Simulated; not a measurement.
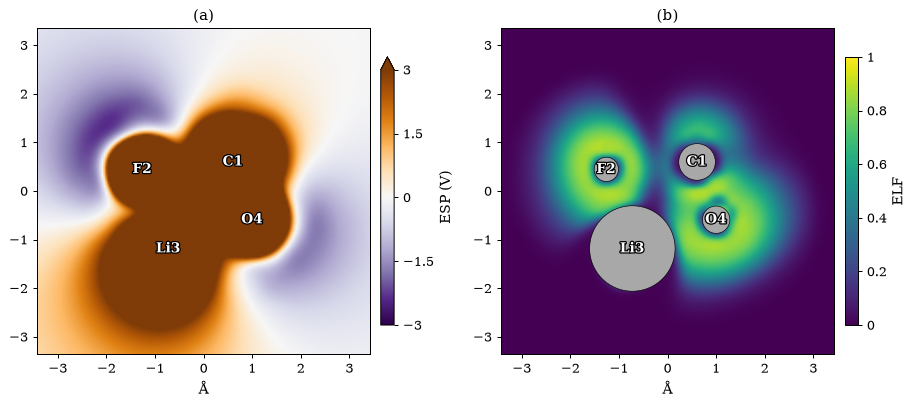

CH2FLiO. (a) electrostatic potential; (b) electron localisation function on the plane of atoms C1, Li3 and F2. Grey discs cover the atomic cores in the ELF map.

Geometry: r2SCAN-D4/def2-TZVP.

Computed with isolated molecule in a Gaussian basis; Kohn-Sham density functional theory, functional PBE0.

| atom | x (Å) | y (Å) | z (Å) |
| --- | --- | --- | --- |
| C | 0.0440 | 0.6274 | -0.0755 |
| F | -1.6129 | 0.4630 | -0.9328 |
| Li | -1.3497 | -1.0941 | -0.2676 |
| O | 0.2379 | -0.5093 | 0.4111 |
| H | 0.5507 | 0.9351 | -1.0022 |
| H | -0.3077 | 1.4561 | 0.5569 |

What does the map show?

Answer. The plane passes through C, F, Li and O nuclei. C–O (1.25 Å): the ELF peaks at about 0.85 between the atoms; a short, strongly polar bond. Li–F (1.71 Å): the ELF peaks at about 0.90 in the valence shell of F, 0.5 Å from its nucleus, and falls to about 0.15 next to Li (an ionic contact with no shared pair). Li–O (1.82 Å): the ELF peaks at about 0.85 in the valence shell of O, 0.6 Å from its nucleus, and falls to about 0.10 next to Li: a closed-shell, largely ionic contact. C–Li (2.22 Å): the ELF peaks at about 0.65 in the valence shell of C, 0.7 Å from its nucleus, and is about 0.25 at the midpoint. Outside the dense part of the molecule the potential is most negative (−2.4 V) near F2.

Run time: the run behind this (6 atoms in its input) took 2.2 s of wall time on 2 threads of Arm Neoverse V1. Launch command: `dft run input.yaml --threads 2 --pin off --max-ram 4350MiB --events-out events.jsonl --progress --plain --runs-dir runs`. The host was shared with other jobs. The program was a development build.
